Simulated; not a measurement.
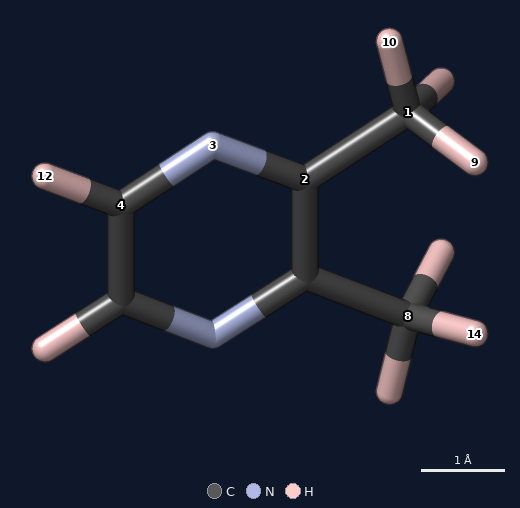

Starting structure of C₆H₈N₂. A stick model, seen at a tilt.

The start comes from PBE-D4/def2-SVP.

The calculation used RKS PBE0-D4/def2-TZVP.

Input
```yaml
crystal:
  periodic: [false, false, false]
  atoms:
    - {symbol: C, position_ang: [-0.052794, -1.138393, -1.664504]}
    - {symbol: C, position_ang: [0.306757, -0.097517, -0.640266]}
    - {symbol: N, position_ang: [1.306682, 0.749343, -0.937589]}
    - {symbol: C, position_ang: [1.624367, 1.676327, -0.020959]}
    - {symbol: C, position_ang: [0.944989, 1.764400, 1.201238]}
    - {symbol: N, position_ang: [-0.055567, 0.926210, 1.512303]}
    - {symbol: C, position_ang: [-0.385382, -0.007530, 0.604133]}
    - {symbol: C, position_ang: [-1.506249, -0.949312, 0.948325]}
    - {symbol: H, position_ang: [0.059313, -2.165703, -1.257755]}
    - {symbol: H, position_ang: [0.604926, -1.027518, -2.545717]}
    - {symbol: H, position_ang: [-1.110390, -1.041849, -1.989372]}
    - {symbol: H, position_ang: [2.446997, 2.371239, -0.267937]}
    - {symbol: H, position_ang: [1.214022, 2.531241, 1.949700]}
    - {symbol: H, position_ang: [-1.165470, -2.006315, 0.945077]}
    - {symbol: H, position_ang: [-2.334596, -0.883092, 0.211570]}
    - {symbol: H, position_ang: [-1.897606, -0.701532, 1.951755]}
basis:
  gaussian: {orbitals: def2-TZVP}
hamiltonian: {xc: pbe0, dispersion: d4}
relax: {f_tol: 0.005, max_steps: 150}
```

Run as
```bash
dft run in.yaml --threads 2 --pin off --events-out ev --progress --plain --max-ram 32768MiB --backend cuda --devices 0, --max-vram 18GiB
```

Q: Where does the relaxation end?

A: The energy falls by 8.77 kJ/mol in 5 geometry steps. Largest force component: 0.72 eV/Å at the start, 0.00064 eV/Å at the end. The largest moves after the best rigid fit, 0.043 Å, are those of H12 and H13. Largest moves by element: H 0.043 Å, C 0.024 Å, N 0.021 Å. Among the contacts that change: C4–C5 1.401 → 1.381 Å, C2–C7 1.427 → 1.408 Å, C4–H12 1.105 → 1.086 Å, C2–N3 1.344 → 1.326 Å.

Final geometry:

```xyz
16

C    -0.0535   -1.1277   -1.6471
C     0.3044   -0.0940   -0.6309
N     1.2917    0.7417   -0.9249
C     1.6069    1.6597   -0.0182
C     0.9367    1.7469    1.1866
N    -0.0535    0.9166    1.4936
C    -0.3785   -0.0052    0.5968
C    -1.4911   -0.9408    0.9376
H     0.0587   -2.1381   -1.2429
H     0.5934   -1.0208   -2.5161
H    -1.0954   -1.0282   -1.9654
H     2.4159    2.3414   -0.2633
H     1.1991    2.4998    1.9239
H    -1.1512   -1.9807    0.9337
H    -2.3056   -0.8716    0.2105
H    -1.8780   -0.6990    1.9259
```

Cost: the PBE0-D4/def2-TZVP relaxation behind this (16 atoms in its input) took 17 s on one NVIDIA H100 GPU, with 2 threads of AMD EPYC 7R13. The host and GPU were shared, and the program was a development build.
